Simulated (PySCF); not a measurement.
Input file:

```
mol = gto.M(atom='''
Bi     0.00000     0.00000    -0.00000
N      2.35565     0.00002    -0.00000
H      2.96916     0.00003     0.83397
H      2.96916     0.00003    -0.83397
N     -1.17784     2.04004    -0.00000
H     -1.48460     2.57135     0.83397
H     -1.48460     2.57135    -0.83397
N     -1.17781    -2.04006     0.00000
H     -1.48456    -2.57138     0.83397
H     -1.48456    -2.57138    -0.83397''',
    basis={'Bi': 'def2-SVP', 'N': 'def2-SVP', 'H': 'def2-SVP'},
    ecp={'Bi': 'def2-SVP'},
    charge=2, spin=0)
mf = dft.RKS(mol, xc='R2SCAN')
mf.grids.atom_grid = (75, 302)  # f atoms: at least (60, 302), unpruned
mf = mf.density_fit()  # Bi def2-universal-JKFIT, N def2-universal-JKFIT, H def2-universal-JKFIT
mf.conv_tol = 1e-09; mf.max_cycle = 55
mf.kernel(dm0)
```

Launched as:

```sh
OMP_NUM_THREADS=2 python run.py
```

Core potentials replace the inner electrons of Bi.

All numbers below come from PySCF 2.14.0, RKS r2SCAN, Bi def2-SVP with ECP60, N def2-SVP, H def2-SVP; non-relativistic Hamiltonian with scalar-relativistic core potentials where named; density fitting.

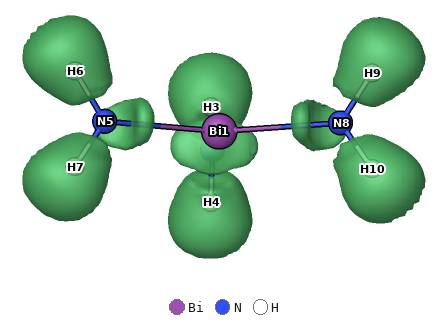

BiH₆N₃ (charge +2). Isosurface of the ELF at 0.85 (green), seen from one side. Only the valence region is drawn (cores and ρ < 0.01 e/Å³ removed).

**What do the ELF domains correspond to?**

The surface consists of six regions around hydrogen nuclei and three lobes of the valence shell of N pointing towards Bi (polar bonds).

Values along some short contacts:
Bi–N (2.36 Å): the ELF peaks at about 0.95 in the valence shell of N, 0.7 Å from its nucleus, and drops to about 0.20 between the two atoms. N–H (1.04 Å): the ELF climbs to about 1 towards the hydrogen, as it does in any bond to H (an ordinary covalent bond to hydrogen).

The PySCF run behind this (10 atoms in its input) needed 3.7 min on 2 threads of Arm Neoverse V1. The host was shared, so the time is rough.
